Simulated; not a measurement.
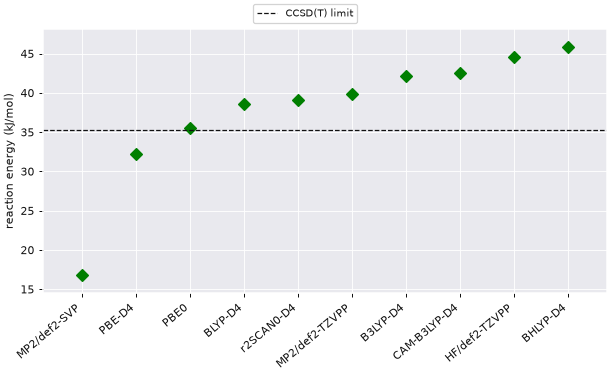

Electronic reaction energy of CH₄BrIn ([CH3][InH][Br]) + Si₃H₈O₂ (O[SiH2][SiH2]O[SiH3]) → InSiH₄OBr ([SiH3][O][InH][Br]) + CH₈OSi₂ (C[SiH2][SiH2]O) (SMILES in brackets) at several levels (functionals in def2-TZVPP unless a basis is named), isolated molecules at PBE0-D4 triple-zeta geometries, minima by their frequencies, no zero-point or thermal terms. The line is frozen-core CCSD(T) at the basis limit (MP2 extrapolated from triple and quadruple zeta, plus CCSD(T) less MP2 in a smaller set). No dispersion term is added to PBE0. The distance of MP2/def2-SVP and MP2/def2-TZVPP to the limit includes basis error. Core potentials past Kr.

### What do zero-point energy and temperature add?

Zero-point change −0.6 kJ/mol; at 298.15 K and 1 bar the CCSD(T) limit plus thermal terms gives an enthalpy of reaction of 34.5 and a free energy of 37.3 kJ/mol (harmonic PBE0-D4 modes, ideal gas).

### What range do the values span, the line included?

From 16.8 kJ/mol (MP2/def2-SVP) to 45.8 kJ/mol (BHLYP-D4).

Caveats: no scalar relativity up to krypton; outer-core shells are correlated without core-valence functions, which makes the correlated values less sure; spin-orbit coupling is left out, and with In it can shift these values; one conformer of each flexible molecule.
